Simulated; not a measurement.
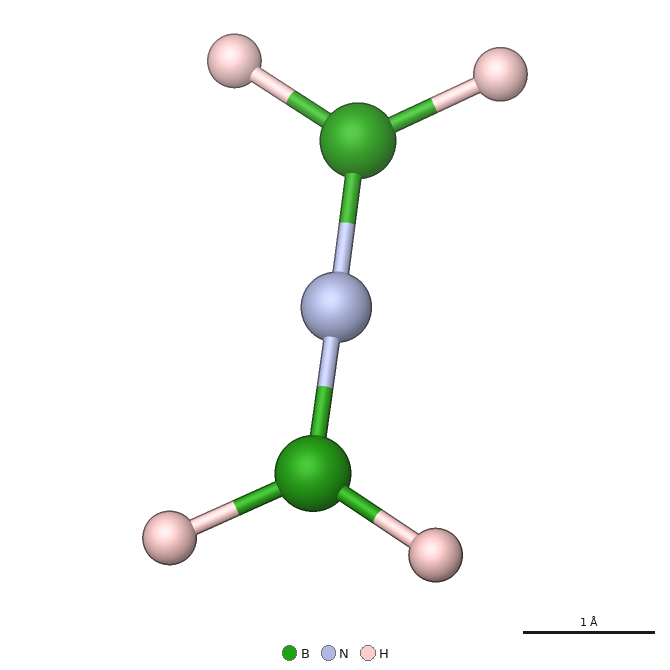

Rendered structure (ball-and-stick style).

Charge 0, doublet. The computed structure is the end point of a PBE0-D4/def2-TZVP optimisation.

Identify the structure.

The molecule is B2H4N. Its SMILES string is `B[N]B`. It has no ring. Among its groups: B–H bond. The point group is D2h. It is an open-shell species. All atoms lie on one plane. Coordination: 2 B trigonal planar; 1 N linear.

More results for the same structure follow; atom numbers are the same in all pictures, views and colours differ.

### Electronic properties

Method: UKS PBE0-D4/def2-TZVPP.

> What is the HOMO energy (Kohn–Sham orbital)?

−7.29 eV.

> Give the ⟨S²⟩ of the determinant at this level.

0.757.

> Estimate the dispersion correction.

−6.3 kJ/mol.

### Charges

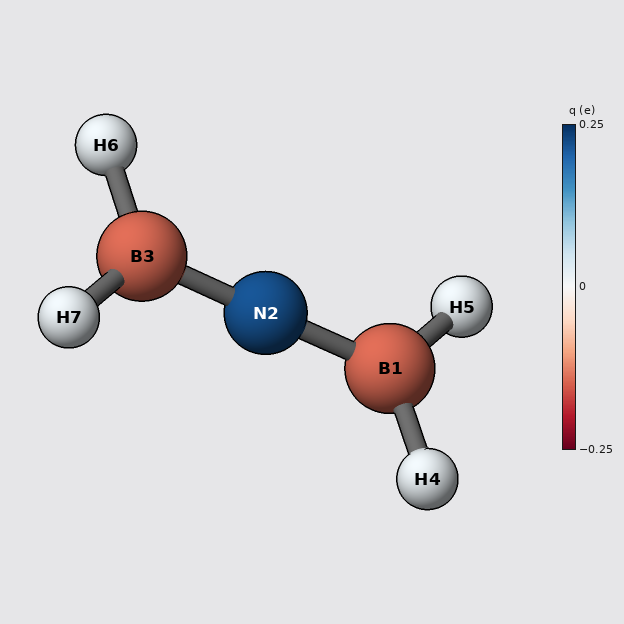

Atoms are coloured by their Mulliken charges. Level of theory: UKS PBE-D4/def2-TZVPP.

List the Mulliken charges.

```csv
atom,value (e)
B1,−0.14
N2,0.22
B3,−0.14
H4,0.02
H5,0.02
H6,0.02
H7,0.02
```

### Vibrations

Harmonic vibrations computed with UKS PBE0-D4/def2-TZVP at a stationary point of the same level.

> How many vibrational modes are there, and where do they lie?

15 modes: 127, 167, 226, 735, 871, 940, 966, 970, 1137, 1185, 1547, 2516, 2526, 2585, 2589 cm⁻¹.

Mulliken values depend strongly on the basis set and can even reverse the polarity of a bond.

Wall times with 7 atoms in the input: PBE0-D4/def2-TZVPP single point, 1.7 s; PBE-D4/def2-TZVPP single point, 1.8 s; PBE0-D4/def2-TZVP relaxation, 8 s; PBE0-D4/def2-TZVP vibrational analysis, 41 s. They ran on 2 threads (processor not recorded). Each time covers all that its run computed. The program was a development build.
